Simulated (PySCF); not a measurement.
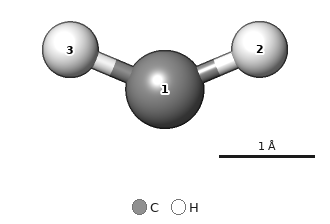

Figure 1. The input geometry (ball-and-stick view, seen at a tilt; atoms are numbered from 1 in the order of the input).

# Geometry relaxation, with input and output: CH2 (charge +1)

The run: geometry relaxation of CH2, charge +1, multiplicity 2. Method and program: HF/6-31G*, UHF (PySCF 2.14.0).

The atoms were displaced at random from an optimised geometry. The geometry is that of the parent species in another charge or spin state. Figures and captions count atoms from 1; the log counts them from 0 in places.

The input (run.py)
```python
from pyscf import gto, symm
from pyscf.hessian import thermo
from pyscf.geomopt.geometric_solver import kernel as optimise

molecule = gto.Mole()
molecule.atom = [
    ('C', (0.167939, -0.245352, 0.045218)),
    ('H', (0.549998, 0.715700, 0.379678)),
    ('H', (-0.735551, -0.542684, -0.475590)),
]
molecule.max_memory = 1860
molecule.charge = 1
molecule.verbose = 3
molecule.spin = 1
molecule.basis = '6-31g*'
molecule.build()

mf = molecule.UHF()
mf.conv_tol = 1e-10
mf = mf.newton()
converged, mol_eq = optimise(mf, maxsteps=80)
print('converged:', converged)
print(mol_eq.tostring())

mf.reset(mol_eq)
molecule = mol_eq
mf.kernel()
energy = mf.e_tot
print('E(%s) = %.9f' % ('HF', energy))
hess = mf.Hessian().kernel()
modes = thermo.harmonic_analysis(molecule, hess)
thermo.dump_normal_mode(molecule, modes)
symm.geom.TOLERANCE = 1e-3  # for the symmetry number
th = thermo.thermo(mf, modes['freq_au'], 298.15, 101325)
thermo.dump_thermo(molecule, th)
```

Launch command:
```bash
OMP_NUM_THREADS=1 python run.py
```

Output
```
#|     Arguments passed to driver run_optimizer():      |#
customengine              <pyscf.geomopt.geometric_solver.PySCFEngine object>
maxiter                   80
----------------------------------------------------------
Custom engine selected.
Bonds will be generated from interatomic distances less than 1.20 times sum of covalent radii
9 internal coordinates being used (instead of 9 Cartesians)
Internal coordinate system (atoms numbered from 1):
Distance 1-2
Distance 1-3
Angle 2-1-3
Translation-X 1-3
Translation-Y 1-3
Translation-Z 1-3
Rotation-A 1-3
Rotation-B 1-3
Rotation-C 1-3
<class 'geometric.internal.Distance'> : 2
<class 'geometric.internal.Angle'> : 1
<class 'geometric.internal.TranslationX'> : 1
<class 'geometric.internal.TranslationY'> : 1
<class 'geometric.internal.TranslationZ'> : 1
<class 'geometric.internal.RotationA'> : 1
<class 'geometric.internal.RotationB'> : 1
<class 'geometric.internal.RotationC'> : 1
> ===== Optimization Info: ====
> Job type: Energy minimization
> Maximum number of optimization cycles: 80
> Initial / maximum trust radius (Angstrom): 0.100 / 0.300
> Convergence Criteria:
> Will converge when all 5 criteria are reached:
>  |Delta-E| < 1.00e-06
>  RMS-Grad  < 3.00e-04
>  Max-Grad  < 4.50e-04
>  RMS-Disp  < 1.20e-03
>  Max-Disp  < 1.80e-03
> === End Optimization Info ===

Geometry optimization cycle 1
Cartesian coordinates (Angstrom)
 Atom        New coordinates             dX        dY        dZ
   C   0.167939  -0.245352   0.045218    0.000000  0.000000  0.000000
   H   0.549998   0.715700   0.379678    0.000000  0.000000  0.000000
   H  -0.735551  -0.542684  -0.475590    0.000000  0.000000  0.000000

WARN: Mole.unit (angstrom) is changed to Bohr

WARN: HOMO -0.147247579465293 >= LUMO -0.147247579465293

converged SCF energy = -38.5655796104705  <S^2> = 0.7535651  2S+1 = 2.0035619
--------------- SecondOrderUHF_Scanner gradients ---------------
         x                y                z
0 C     0.0052324235    -0.0091525402     0.0015291457
1 H    -0.0018170176     0.0058640111    -0.0001637581
2 H    -0.0034154059     0.0032885290    -0.0013653876
----------------------------------------------
cycle 1: E = -38.5655796105  dE = -38.5656  norm(grad) = 0.0132493
Step    0 : Gradient = 7.649e-03/1.065e-02 (rms/max) Energy = -38.5655796105
Hessian Eigenvalues: 5.00000e-02 5.00000e-02 5.00000e-02 ... 1.60000e-01 3.51679e-01 3.54669e-01

Geometry optimization cycle 2
Cartesian coordinates (Angstrom)
 Atom        New coordinates             dX        dY        dZ
   C   0.156924  -0.229977   0.041467   -0.011015  0.015375 -0.003751
   H   0.559699   0.711843   0.384306    0.009701 -0.003857  0.004628
   H  -0.734237  -0.554202  -0.476467    0.001314 -0.011518 -0.000877
converged SCF energy = -38.5659440084598  <S^2> = 0.75388861  2S+1 = 2.0038848
--------------- SecondOrderUHF_Scanner gradients ---------------
         x                y                z
0 C     0.0021445308    -0.0023537830     0.0008178177
1 H    -0.0015248205     0.0006666076    -0.0007191929
2 H    -0.0006197102     0.0016871754    -0.0000986248
----------------------------------------------
cycle 2: E = -38.5659440085  dE = -0.000364398  norm(grad) = 0.00416355
Step    1 : Displace = 1.458e-02/1.928e-02 (rms/max) Trust = 1.000e-01 (=) Grad = 2.404e-03/3.288e-03 (rms/max) E (change) = -38.5659440085 (-3.644e-04) Quality = 1.354
Hessian Eigenvalues: 5.00000e-02 5.00000e-02 5.00000e-02 ... 9.31348e-02 3.53973e-01 3.86010e-01

Geometry optimization cycle 3
Cartesian coordinates (Angstrom)
 Atom        New coordinates             dX        dY        dZ
   C   0.148805  -0.219920   0.038527   -0.008119  0.010057 -0.002939
   H   0.568653   0.711657   0.389039    0.008954 -0.000187  0.004733
   H  -0.735072  -0.564073  -0.478260   -0.000835 -0.009871 -0.001794
converged SCF energy = -38.566022420315  <S^2> = 0.75417791  2S+1 = 2.0041736
--------------- SecondOrderUHF_Scanner gradients ---------------
         x                y                z
0 C     0.0001519510    -0.0002970773     0.0000401287
1 H    -0.0001243055     0.0001198718    -0.0000496688
2 H    -0.0000276455     0.0001772055     0.0000095401
----------------------------------------------
cycle 3: E = -38.5660224203  dE = -7.84119e-05  norm(grad) = 0.000421307
Step    2 : Displace = 1.125e-02/1.326e-02 (rms/max) Trust = 1.414e-01 (+) Grad = 2.432e-04/3.361e-04 (rms/max) E (change) = -38.5660224203 (-7.841e-05) Quality = 1.082
Hessian Eigenvalues: 5.00000e-02 5.00000e-02 5.00000e-02 ... 8.40333e-02 3.54109e-01 3.86087e-01

Geometry optimization cycle 4
Cartesian coordinates (Angstrom)
 Atom        New coordinates             dX        dY        dZ
   C   0.147960  -0.218790   0.038232   -0.000846  0.001130 -0.000295
   H   0.569590   0.711585   0.389527    0.000938 -0.000072  0.000488
   H  -0.735164  -0.565131  -0.478454   -0.000092 -0.001058 -0.000194
converged SCF energy = -38.566023227573  <S^2> = 0.75421081  2S+1 = 2.0042064
--------------- SecondOrderUHF_Scanner gradients ---------------
         x                y                z
0 C     0.0000205606    -0.0000042702     0.0000103428
1 H    -0.0000109053    -0.0000022594    -0.0000061045
2 H    -0.0000096553     0.0000065296    -0.0000042383
----------------------------------------------
cycle 4: E = -38.5660232276  dE = -8.07258e-07  norm(grad) = 2.9378e-05
Step    3 : Displace = 1.206e-03/1.442e-03 (rms/max) Trust = 2.000e-01 (+) Grad = 1.696e-05/2.341e-05 (rms/max) E (change) = -38.5660232276 (-8.073e-07) Quality = 1.052
Hessian Eigenvalues: 5.00000e-02 5.00000e-02 5.00000e-02 ... 7.92961e-02 3.55103e-01 3.86154e-01

Geometry optimization cycle 5
Cartesian coordinates (Angstrom)
 Atom        New coordinates             dX        dY        dZ
   C   0.147903  -0.218731   0.038210   -0.000057  0.000059 -0.000022
   H   0.569648   0.711585   0.389558    0.000058 -0.000000  0.000031
   H  -0.735165  -0.565190  -0.478462   -0.000001 -0.000059 -0.000009
converged SCF energy = -38.5660232301896  <S^2> = 0.75421294  2S+1 = 2.0042085
--------------- SecondOrderUHF_Scanner gradients ---------------
         x                y                z
0 C    -0.0000017603    -0.0000016801    -0.0000011652
1 H     0.0000003552     0.0000009703     0.0000003214
2 H     0.0000014051     0.0000007098     0.0000008438
----------------------------------------------
cycle 5: E = -38.5660232302  dE = -2.6166e-09  norm(grad) = 3.4118e-06
```

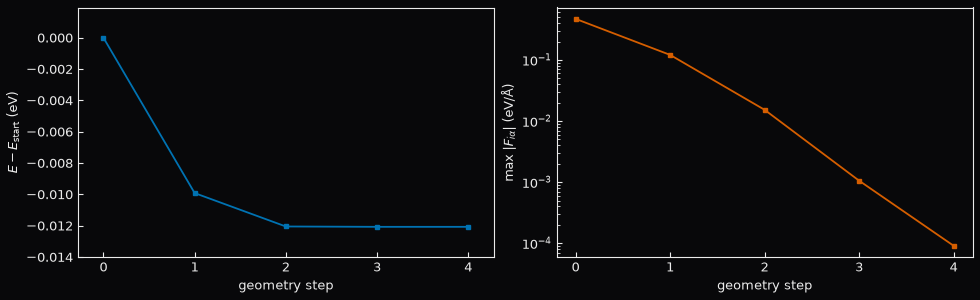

Figure 2. Progress of the relaxation, step by step (steps are counted from 0).

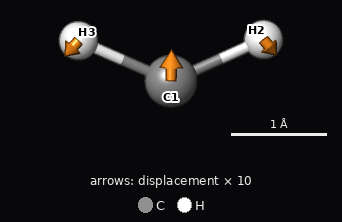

Figure 3. The starting structure with the displacements as orange arrows, magnified 10 times (ball-and-stick view, seen at a tilt). The two geometries are laid on each other by the best rigid fit. C1 moves most after the best rigid fit: 0.034 Å. Largest moves by element: C 0.034 Å, H 0.023 Å. Among the contacts that change: C1–H2 1.087 → 1.080 Å, C1–H3 1.084 → 1.080 Å. Among the angles that change: H2–C1–H3 133.1° → 138.7°. The energy falls by 0.012 eV in 4 geometry steps. Largest force component: 0.47 eV/Å at the start, under 0.0001 eV/Å at the end. (Atoms are counted from 1 in the order of the input.)

```
Step    4 : Displace = 7.079e-05/8.482e-05 (rms/max) Trust = 2.828e-01 (+) Grad = 1.970e-06/2.698e-06 (rms/max) E (change) = -38.5660232302 (-2.617e-09) Quality = 0.989
Hessian Eigenvalues: 5.00000e-02 5.00000e-02 5.00000e-02 ... 7.92961e-02 3.55103e-01 3.86154e-01
Converged! =D

converged: True
C           0.14790291       -0.21873108        0.03821034
H           0.56964808        0.71158477        0.38955807
H          -0.73516500       -0.56518969       -0.47846241

WARN: HOMO -0.136939920988401 >= LUMO -0.136939920988401

converged SCF energy = -38.5660232301891  <S^2> = 0.75421322  2S+1 = 2.0042088
E(HF) = -38.566023230
Mode                                 0                   1                   2
Irrep
Freq [cm^-1]                     1066.2232           3257.4987           3502.4634
Reduced mass [au]                   1.1371              1.0266              1.1420
Force const [Dyne/A]                0.7616              6.4183              8.2543
Char temp [K]                    1534.0578           4686.8154           5039.2650
Normal mode                   x     y     z       x     y     z       x     y     z
       0   C                -0.06  0.08 -0.02   -0.02  0.03 -0.01    0.07  0.07  0.04
       1   H                 0.53 -0.30  0.24   -0.28 -0.60 -0.23   -0.26 -0.57 -0.21
       2   H                 0.20 -0.63  0.02    0.57  0.23  0.33   -0.54 -0.21 -0.31
temperature 298.1500 [K]
pressure 101325.00 [Pa]
Rotational constants [GHz] 2015.42221 245.39877 218.76218
Symmetry number 2
Zero-point energy (ZPE) 0.01783 [Eh]   46810.983 [J/mol]
                           tot       elec      trans        rot        vib
Entropy [J/mol/K]       191.238      5.763    141.683     43.493      0.299
Cv [J/mol/K]             26.241      0.000     12.472     12.472      1.298
Cp [J/mol/K]             34.556      0.000     20.786     12.472      1.298
Internal energy [J/mol]                      3718.434   3718.434  46885.749
Internal energy [Eh]   -38.54533  -38.56602
Enthalpy [J/mol]                             6197.391   3718.434  46885.749
Enthalpy [Eh]          -38.54439
Gibbs free energy [J/mol]                  -36045.502  -9248.870  46796.496
Gibbs free energy [Eh] -38.56611
```

Trajectory as extended XYZ (Å, eV, eV/Å), 5 frames, from step=0 to step=4
```
3
Properties=species:S:1:pos:R:3:forces:R:3 step=0 energy=-1049.42288
C     0.1679   -0.2454    0.0452   -0.2691   0.4706  -0.0786
H     0.5500    0.7157    0.3797    0.0934  -0.3015   0.0084
H    -0.7356   -0.5427   -0.4756    0.1756  -0.1691   0.0702
3
Properties=species:S:1:pos:R:3:forces:R:3 step=1 energy=-1049.43280
C     0.1569   -0.2300    0.0415   -0.1103   0.1210  -0.0421
H     0.5597    0.7118    0.3843    0.0784  -0.0343   0.0370
H    -0.7342   -0.5542   -0.4765    0.0319  -0.0868   0.0051
3
Properties=species:S:1:pos:R:3:forces:R:3 step=2 energy=-1049.43493
C     0.1488   -0.2199    0.0385   -0.0078   0.0153  -0.0021
H     0.5687    0.7117    0.3890    0.0064  -0.0062   0.0026
H    -0.7351   -0.5641   -0.4783    0.0014  -0.0091  -0.0005
3
Properties=species:S:1:pos:R:3:forces:R:3 step=3 energy=-1049.43495
C     0.1480   -0.2188    0.0382   -0.0011   0.0002  -0.0005
H     0.5696    0.7116    0.3895    0.0006   0.0001   0.0003
H    -0.7352   -0.5651   -0.4785    0.0005  -0.0003   0.0002
3
Properties=species:S:1:pos:R:3:forces:R:3 step=4 energy=-1049.43495
C     0.1479   -0.2187    0.0382    0.0001   0.0001   0.0001
H     0.5696    0.7116    0.3896    0.0000  -0.0001   0.0000
H    -0.7352   -0.5652   -0.4785   -0.0001   0.0000   0.0000
```

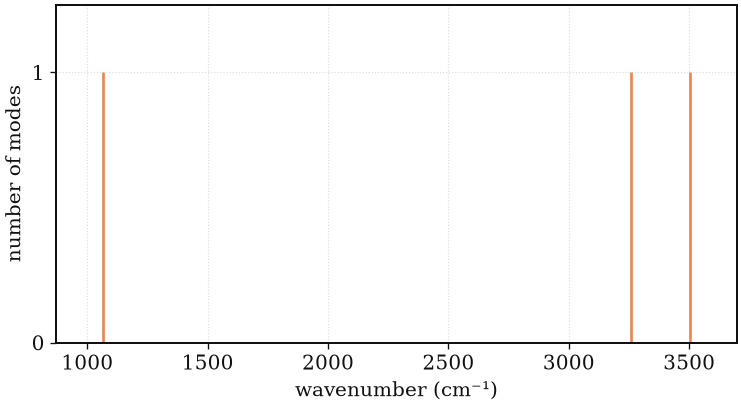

Figure 4. Harmonic vibrational wavenumbers from the force constants; neighbouring modes closer than 11 cm⁻¹ are counted in one stick. 3 modes from 1066 to 3502 cm⁻¹, none imaginary.

Results in brief

| quantity | value |
| --- | --- |
| outcome | converged |
| total energy | −38.566023 hartree |
| basis functions | 18 |
| ⟨S²⟩ | 0.754 |
| zero-point energy | 0.017829 hartree |
| wavenumbers, lowest and highest | 1066 and 3502 cm⁻¹ |
| hardware | 1 thread of Intel Xeon (Sapphire Rapids), 16 GiB of memory available, shared host |
| wall time | 1.1 s |
| peak memory | 0.14 GiB |

Notes

The record of the run, not the program, notes: dipole of an ion depends on the origin.
